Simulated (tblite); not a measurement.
**C3H11N3Si2: relaxed scan**

C3H11N3Si2, SMILES C=C[Si@H]1N[Si@H](NC)N1, computed with GFN2-xTB relaxed scan under a harmonic restraint, gas phase (tblite 0.8.0).

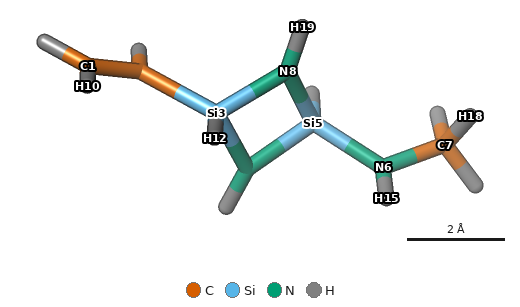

Figure 1. The input geometry (stick view, seen at a tilt; atoms are numbered from 1 in the order of the input). Bond lengths as drawn: C–C 1.32 Å, C–H 1.08 to 1.10 Å, C–N 1.44 Å, C–Si 1.88 Å, H–N 1.00 to 1.01 Å, H–Si 1.46 Å and N–Si 1.71 to 1.74 Å.

### Input
```
{"job": {"xc": "GFN2-xTB", "basis": "xTB", "coordinate": [["t", [18, 4, 2, 7], 0.3333333333333333], ["t", [4, 2, 18, 7], 0.3333333333333333], ["t", [2, 18, 4, 7], 0.3333333333333333]], "kind": "drive"}, "charge": 0, "multiplicity": 1}
C     -4.139009     0.025849     0.213836
C     -2.937133     0.012211    -0.336659
Si    -1.335101    -0.041286     0.637078
N     -0.187515    -1.238941     0.127024
Si     0.951336    -0.126278    -0.574406
N      2.518680    -0.419666     0.036053
C      3.695746     0.257559    -0.438281
N     -0.112898     1.077703     0.098423
H     -5.051309     0.051895    -0.364059
H     -4.265335     0.011239     1.284522
H     -2.862959     0.027109    -1.417746
H     -1.533440    -0.019300     2.085911
H     -0.286736    -2.225422    -0.014085
H      1.043523    -0.075948    -2.030109
H      2.594397    -0.684376     1.006144
H      3.574483     0.460969    -1.499444
H      4.577535    -0.372827    -0.302703
H      3.870920     1.210860     0.073458
H     -0.124991     2.077902     0.028754
```

The first line tells a small driver script what to run in tblite; the rest is the geometry in Å.

Launch command:
```bash
OMP_NUM_THREADS=1 python <driver script> task.json out
```

### Log
```
point  coordinate     E/eV
  0     -5.500     -660.96323
  1     -3.700     -660.96261
  2     -1.900     -660.96217
  3     -0.000     -660.96140
  4      1.700     -660.96030
  5      3.500     -660.95922
  6      5.300     -660.95804
  7      7.200     -660.95636
```

### Results in brief

```json
{"quantity": "outcome", "value": "converged"}
{"quantity": "hardware", "value": "1 CPU thread, shared host"}
{"quantity": "peak memory", "value": "0.19 GiB"}
```

Cost: the tblite run behind this (19 atoms in its input) took 0.45 s of wall time on one thread of Arm Neoverse V2. The machine was shared, so the time is rough.
